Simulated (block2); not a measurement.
**BCl (SMILES [B]Cl): DMRG/STO-3G**

What is the vertical ionisation energy of BCl at DMRG/STO-3G? 

Program for the calculation: block2 0.5.4.

5 further runs of the same task are left out: 5 set aside as unsound or not needed.

## 1. The system as given

The species is BCl (2 atoms), meant as a singlet with charge 0. As SMILES, `[B]Cl`. The coordinates come from a PBE0-D4/def2-TZVP relaxation.

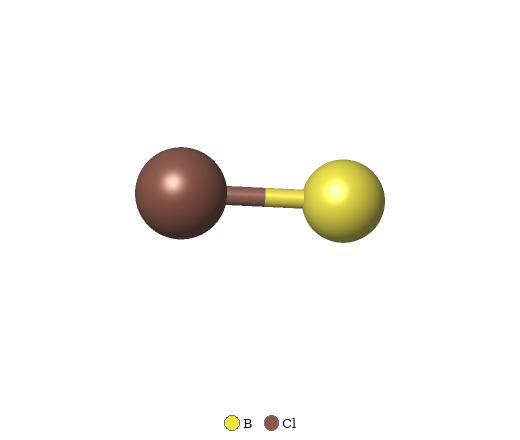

The structure, seen from a chosen angle (boron yellow, chlorine brown).

## 2. The energy at DMRG/STO-3G

Contents of prepare.py:

```python
from pyscf import ao2mo, cc, dft, gto, mcscf, mp, scf
from pyscf.tools import fcidump

mol = gto.M(atom="""
B      0.000000     0.000000    -0.069660
Cl     0.000000     0.000000     1.648190
""", basis="sto-3g", charge=0, spin=0, verbose=4)
print("basis functions                = %d" % (mol.nao))
mf = scf.RHF(mol)
mf.conv_tol = 1e-10
mf.max_cycle = 200
mf.kernel()
if not mf.converged:
    mf = mf.newton().run(mf.mo_coeff, mf.mo_occ)
print(f"reference energy               = {mf.e_tot:.10f}")
ref = mf
pt = mp.MP2(ref, frozen=6).run()
mycc = cc.CCSD(ref, frozen=6)
mycc.max_cycle = 150
mycc.kernel()
print(f"E(MP2)                         = {pt.e_tot:.10f}")
if mycc.converged:
    print("E(CCSD)                        = %.10f" % (mycc.e_tot))
    print(f"E(CCSD(T))                     = {mycc.e_tot + mycc.ccsd_t():.10f}")
    print(f"T1                             = {mycc.get_t1_diagnostic():.4f}")
ks = dft.RKS(mol, xc="hse06").set(conv_tol=1e-9, verbose=3).run()
if ks.converged:
    print("E(HSE06)                       = %.8f" % (ks.e_tot))
ks = dft.RKS(mol, xc="blyp").set(conv_tol=1e-9, verbose=3).run()
if ks.converged:
    print(f"E(BLYP)                        = {ks.e_tot:.8f}")
ks = dft.RKS(mol, xc="m062x").set(conv_tol=1e-9, verbose=3).run()
if ks.converged:
    print("E(M06-2X)                      = %.8f" % (ks.e_tot))
occ_no, mo = mcscf.addons.make_natural_orbitals(mp.MP2(mf, frozen=6).run())
mf.mo_coeff = mo
cas = mcscf.CASCI(mf, 8, 10)
h1, ecore = cas.get_h1eff()
fcidump.from_integrals("FCIDUMP", h1, cas.get_h2eff(), 8, 10, nuc=ecore, ms=0)
ci = mcscf.CASCI(mf, 8, (5, 5))
ci.fix_spin_(ss=0)
ci.fcisolver.conv_tol = 1e-10
ci.fcisolver.max_cycle = 200
ci.kernel()
print(f"exact diagonalisation          = {ci.e_tot:.10f}")
```

Contents of dmrg.conf:

```
sym c1
orbitals FCIDUMP
nelec 10
spin 0
irrep 1
schedule
0 50 1E-09 1E-04
4 75 1E-09 1E-04
6 100 1E-09 1E-05
10 100 1E-10 0.0
end
maxiter 16
sweep_tol 1E-06
fiedler
mem 2g
num_thrds 1
prefix ./tmp
outputlevel 2
onepdm
```

Launch:

```sh
$ python prepare.py && block2main dmrg.conf
```

Output:

```text
$ python prepare.py

[INPUT] verbose = 4
[INPUT] num. atoms = 2
[INPUT] num. electrons = 22
[INPUT] charge = 0
[INPUT] spin (= nelec alpha-beta = 2S) = 0
[INPUT] symmetry False subgroup None
[INPUT] Mole.unit = angstrom
[INPUT] Symbol           X                Y                Z      unit          X                Y                Z       unit  Magmom
[INPUT]  1 B      0.000000000000   0.000000000000  -0.069660000000 AA    0.000000000000   0.000000000000  -0.131638321837 Bohr   0.0
[INPUT]  2 Cl     0.000000000000   0.000000000000   1.648190000000 AA    0.000000000000   0.000000000000   3.114627701247 Bohr   0.0

nuclear repulsion = 26.183929288471
number of shells = 8
number of NR pGTOs = 42
number of NR cGTOs = 14
basis = sto-3g
ecp = {}
CPU time:         0.41
basis functions                = 14

******** <class 'pyscf.scf.hf.RHF'> ********
method = RHF
initial guess = minao
damping factor = 0
level_shift factor = 0
DIIS = <class 'pyscf.scf.diis.CDIIS'>
diis_start_cycle = 1
diis_space = 8
diis_damp = 0
SCF conv_tol = 1e-10
SCF conv_tol_grad = None
SCF max_cycles = 200
direct_scf = True
direct_scf_tol = 1e-13
chkfile to save SCF result = tmp9sdvoa6h
max_memory 1800 MB (current use 108 MB)
Set gradient conv threshold to 1e-05
Initial guess from minao.
[... 70 lines left out ...]
converged SCF energy = -479.464007309007
[... 122 lines left out ...]
 --> Site =    6-   7 .. Mmps =   12 Ndav =   1 E =   -478.9158825775 Error = 7.78e-18 FLOPS = 4.84e+08 Tdav = 0.00 T = 0.00
[... 29 lines left out ...]
 --> Site =    4-   5 .. Mmps =   50 Ndav =   4 E =   -478.9158828358 Error = 2.00e-07 FLOPS = 1.24e+09 Tdav = 0.00 T = 0.01
[... 29 lines left out ...]
 --> Site =    2-   3 .. Mmps =   35 Ndav =   1 E =   -478.9158890235 Error = 0.00e+00 FLOPS = 1.44e+09 Tdav = 0.00 T = 0.01
[... 29 lines left out ...]
 --> Site =    0-   1 .. Mmps =    3 Ndav =   1 E =   -478.9158899787 Error = 0.00e+00 FLOPS = 7.85e+08 Tdav = 0.00 T = 0.00
[... 20 lines left out ...]
 <-- Site =    1-   2 .. Mmps =   65 Ndav =   1 E =   -478.9158899791 Error = 2.66e-15 FLOPS = 1.17e+09 Tdav = 0.00 T = 0.01
[... 29 lines left out ...]
 <-- Site =    3-   4 .. Mmps =  100 Ndav =   2 E =   -478.9158899791 Error = 5.08e-14 FLOPS = 1.53e+09 Tdav = 0.00 T = 0.01
[... 13 lines left out ...]
 --> Site =    1-   2 .. Mmps =   10 Ndav =   1 E =   -478.9158899791 Error = 0.00e+00 FLOPS = 1.33e+09 Tdav = 0.00 T = 0.01
 --> Site =    2-   3 .. Mmps =   35 Ndav =   2 E =   -478.9158899791 Error = 0.00e+00 FLOPS = 1.77e+09 Tdav = 0.00 T = 0.01
 --> Site =    3-   4 .. Mmps =   66 Ndav =   1 E =   -478.9158899791 Error = 1.41e-18 FLOPS = 1.26e+09 Tdav = 0.00 T = 0.01
 --> Site =    4-   5 .. Mmps =   35 Ndav =   1 E =   -478.9158899791 Error = 1.19e-16 FLOPS = 1.49e+09 Tdav = 0.00 T = 0.01
 --> Site =    5-   6 .. Mmps =   10 Ndav =   1 E =   -478.9158899791 Error = 2.37e-16 FLOPS = 5.20e+08 Tdav = 0.00 T = 0.01
 --> Site =    6-   7 .. Mmps =    3 Ndav =   1 E =   -478.9158899791 Error = 6.01e-18 FLOPS = 4.59e+07 Tdav = 0.00 T = 0.00
[... 9 lines left out ...]
DMRG Energy = -478.915889979089684
[... 23 lines left out ...]
Expectation | Direction = backward | BRA bond dimension =  100 | KET bond dimension =  100
 <-- Site =    6-   7 .. Nterms =            4 Error =  0.000000000000/ 0.000000000000 FLOPS = 3.17e+06 Tmult = 0.00 T = 0.00
 <-- Site =    5-   6 .. Nterms =            5 Error =  0.000000000000/ 0.000000000000 FLOPS = 1.13e+08 Tmult = 0.00 T = 0.00
 <-- Site =    4-   5 .. Nterms =            7 Error =  0.000000000000/ 0.000000000000 FLOPS = 8.13e+08 Tmult = 0.00 T = 0.00
 <-- Site =    3-   4 .. Nterms =            9 Error =  0.000000000000/ 0.000000000000 FLOPS = 8.62e+08 Tmult = 0.00 T = 0.00
 <-- Site =    2-   3 .. Nterms =           11 Error =  0.000000000000/ 0.000000000000 FLOPS = 1.07e+09 Tmult = 0.00 T = 0.00
 <-- Site =    1-   2 .. Nterms =           13 Error =  0.000000000000/ 0.000000000000 FLOPS = 8.59e+08 Tmult = 0.00 T = 0.01
 <-- Site =    0-   1 .. Nterms =           15 Error =  0.000000000000/ 0.000000000000 FLOPS = 6.89e+08 Tmult = 0.00 T = 0.00
Time elapsed =      0.026
Time sweep =        0.026 | 979 KFLOP/SWP
 | Dmem = 205 KB (4%) | Imem = 9.21 KB (92%) | Hmem = 1.55 MB | Wmem = 9.19 KB | MaxBmem = 171 KB | MaxRmem = 196 KB
 | Tread = 0.001 | Twrite = 0.001 | Tfpread = 0.000 | Tfpwrite = 0.001 | data = 453 KB | cpsd = 349 KB | Tasync = 0.000
 | Trot = 0.003 | Tctr = 0.000 | Tint = 0.000 | Tmid = 0.000 | Tdctr = 0.000 | Tdiag = 0.000 | Tinfo = 0.002
 | Teff = 0.004 | Texpt = 0.001 | Tblk = 0.019 | Tmve = 0.007

NPDM Sorting | Nsites =     8 | Nmaxops =  2 | DotSite = 2 | SymbolFree = T | Compressed = T | LowMem = F | Mem = 512 B
 Site =     0 ..  T = 0.000
 Site =     1 ..  T = 0.000
 Site =     2 ..  T = 0.000
 Site =     3 ..  T = 0.000
 Site =     4 ..  T = 0.000
 Site =     5 ..  T = 0.000
 Site =     6 ..  T = 0.000
Ttotal =      0.000

DMRG OCC =   2.000 1.988 1.988 1.983 1.866 0.076 0.076 0.024
```

Run time: 3 s. Hardware: 1 thread of Arm Neoverse V2, shared host; peak memory 0.17 GiB.

## 3. The doublet cation: the energy at DMRG/STO-3G

Contents of integrals.py:

```python
from pyscf import ao2mo, cc, dft, gto, mcscf, mp, scf
from pyscf.tools import fcidump

mol = gto.M(atom="""
B      0.00000000     0.00000000    -0.13163832
Cl     0.00000000     0.00000000     3.11462770
""", basis="sto-3g", unit="bohr", charge=1, spin=1, verbose=3, max_memory=2000)
print("basis functions: %d" % (mol.nao))
mf = scf.ROHF(mol)
mf.conv_tol = 1e-10
mf.max_cycle = 200
mf.kernel()
if not mf.converged:
    mf = mf.newton().run(mf.mo_coeff, mf.mo_occ)
print("E(SCF): %.10f" % (mf.e_tot))
# single-reference ladder for comparison
ref = scf.UHF(mol).run(mf.make_rdm1(), conv_tol=1e-10)
pt = mp.MP2(ref, frozen=6).run()
mycc = cc.CCSD(ref, frozen=6)
mycc.max_cycle = 150
mycc.kernel()
print("MP2 total energy: %.10f" % (pt.e_tot))
if mycc.converged:
    print(f"E(CCSD): {mycc.e_tot:.10f}")
    print(f"E(CCSD(T)): {mycc.e_tot + mycc.ccsd_t():.10f}")
# a few density functionals on the same geometry and basis
ks = dft.UKS(mol, xc="hse06").set(conv_tol=1e-9, verbose=3).run(mf.make_rdm1())
if ks.converged:
    print(f"E(HSE06): {ks.e_tot:.8f}")
ks = dft.UKS(mol, xc="blyp").set(conv_tol=1e-9, verbose=3).run(mf.make_rdm1())
if ks.converged:
    print("E(BLYP): %.8f" % (ks.e_tot))
ks = dft.UKS(mol, xc="m062x").set(conv_tol=1e-9, verbose=3).run(mf.make_rdm1())
if ks.converged:
    print(f"E(M06-2X): {ks.e_tot:.8f}")
# natural orbitals of MP2 give a compact matrix product state
occ_no, mo = mcscf.addons.make_natural_orbitals(mp.MP2(mf.to_uhf(), frozen=6).run())
mf.mo_coeff = mo
# FCIDUMP for the DMRG program
cas = mcscf.CASCI(mf, 8, 9)
h1, ecore = cas.get_h1eff()
fcidump.from_integrals("FCIDUMP", h1, cas.get_h2eff(), 8, 9, nuc=ecore, ms=1)
# exact diagonalisation in the same space
ci = mcscf.CASCI(mf, 8, (5, 4))
ci.fix_spin_(ss=0.75)
ci.fcisolver.conv_tol = 1e-10
ci.fcisolver.max_cycle = 200
ci.kernel()
print(f"exact diagonalisation: {ci.e_tot:.10f}")
```

Contents of block.conf:

```
sym c1
orbitals FCIDUMP
nelec 9
spin 1
irrep 1
occ 2 2 2 2 1 0 0 0
cbias 0.3
schedule
0 50 1E-08 1E-04
3 75 1E-08 1E-04
6 100 1E-08 1E-05
9 100 1E-09 0.0
end
maxiter 15
sweep_tol 1E-07
fiedler
mem 2g
num_thrds 1
prefix ./tmp
outputlevel 1
onepdm
```

Launch:

```sh
$ python integrals.py && block2main block.conf
```

Output:

```text
$ python integrals.py
basis functions: 14
converged SCF energy = -478.578857142066
E(SCF): -478.5788571421
converged SCF energy = -478.580542757386  <S^2> = 0.76308848  2S+1 = 2.0130459
E(UMP2) = -478.623651395692  E_corr = -0.043108638306479
E(SCS-UMP2) = -478.622788313204  E_corr = -0.0422455558178931
E(UCCSD) = -478.6349073368069  E_corr = -0.05436457942100834
MP2 total energy: -478.6236513957
E(CCSD): -478.6349073368
UCCSD(T) correction = -0.00562788326216327
E(CCSD(T)): -478.6405352201
converged SCF energy = -479.157600344121  <S^2> = 0.7636755  2S+1 = 2.0136291
E(HSE06): -479.15760034
converged SCF energy = -479.252897004904  <S^2> = 0.7604521  2S+1 = 2.0104249
E(BLYP): -479.25289700
converged SCF energy = -479.327987967545  <S^2> = 0.76002374  2S+1 = 2.0099988
E(M06-2X): -479.32798797
E(UMP2) = -478.620585132149  E_corr = -0.0417279900833648
E(SCS-UMP2) = -478.620073274653  E_corr = -0.0412161325872744
CASCI E = -478.641211488334  E(CI) = -23.3241560242373  S^2 = 0.7500000
exact diagonalisation: -478.6412114883

$ block2main block.conf

[... 33 lines left out ...]
integral sym error =            0
[... 36 lines left out ...]
Sweep =    7 | Direction = backward | Bond dimension =  100 | Noise =  1.00e-05 | Dav threshold =  1.00e-08
Time elapsed =      0.920 | E =    -478.6412114871 | DE = -3.99e-09 | DW = 2.19953e-08

Sweep =    8 | Direction =  forward | Bond dimension =  100 | Noise =  1.00e-05 | Dav threshold =  1.00e-08
Time elapsed =      1.029 | E =    -478.6412114877 | DE = -6.35e-10 | DW = 3.33432e-07

Sweep =    9 | Direction = backward | Bond dimension =  100 | Noise =  0.00e+00 | Dav threshold =  1.00e-09
Time elapsed =      1.131 | E =    -478.6412114882 | DE = -5.08e-10 | DW = 7.29293e-10

Final canonical form =  CRRRRRRR 0
DMRG Energy = -478.641211488203339
npdm string = ['(C+D)0']

Build NPDM MPO | Nsites =     8 | Nmaxops =  2 | SymbolFree = T | Cutoff = 0.00e+00
 Site =     0 /     8 .. L =        4 R =        1 M =            0 Tmid = 0.000 T = 0.000
 Site =     1 /     8 .. L =        4 R =       15 M =           15 Tmid = 0.000 T = 0.000
 Site =     2 /     8 .. L =        4 R =       13 M =           13 Tmid = 0.000 T = 0.000
 Site =     3 /     8 .. L =        4 R =       11 M =           11 Tmid = 0.000 T = 0.000
 Site =     4 /     8 .. L =        4 R =        9 M =            9 Tmid = 0.000 T = 0.000
 Site =     5 /     8 .. L =        4 R =        7 M =            7 Tmid = 0.000 T = 0.000
 Site =     6 /     8 .. L =        4 R =        5 M =            5 Tmid = 0.000 T = 0.000
 Site =     7 /     8 .. L =        1 R =        4 M =            4 Tmid = 0.000 T = 0.000
Ttotal =      0.000

Expectation | Direction =  forward | BRA bond dimension =  100 | KET bond dimension =  100
Time elapsed =      0.025
NPDM Sorting | Nsites =     8 | Nmaxops =  2 | DotSite = 2 | SymbolFree = T | Compressed = T | LowMem = F | Mem = 512 B
Ttotal =      0.000

DMRG OCC =   1.998 1.957 1.957 1.956 0.997 0.052 0.052 0.032
```

Wall time 4.6 s (1 thread of Arm Neoverse V2, shared host); peak memory 0.17 GiB.

## 4. Outcome

At DMRG/STO-3G, 6 core orbitals frozen:

| quantity | value |
| --- | --- |
| run 1, DMRG/STO-3G: total energy | -478.91589 Eh |
| run 1, DMRG/STO-3G: T1 diagnostic of the CCSD step | 0.015 |
| doublet cation: total energy | -478.64121 Eh |
| vertical ionisation energy (to the doublet cation) | 7.474 eV |

What this shows: The vertical ionisation energy comes to 7.47 eV (721 kJ/mol). In a minimal basis such a difference can be off by several eV, whatever the method.
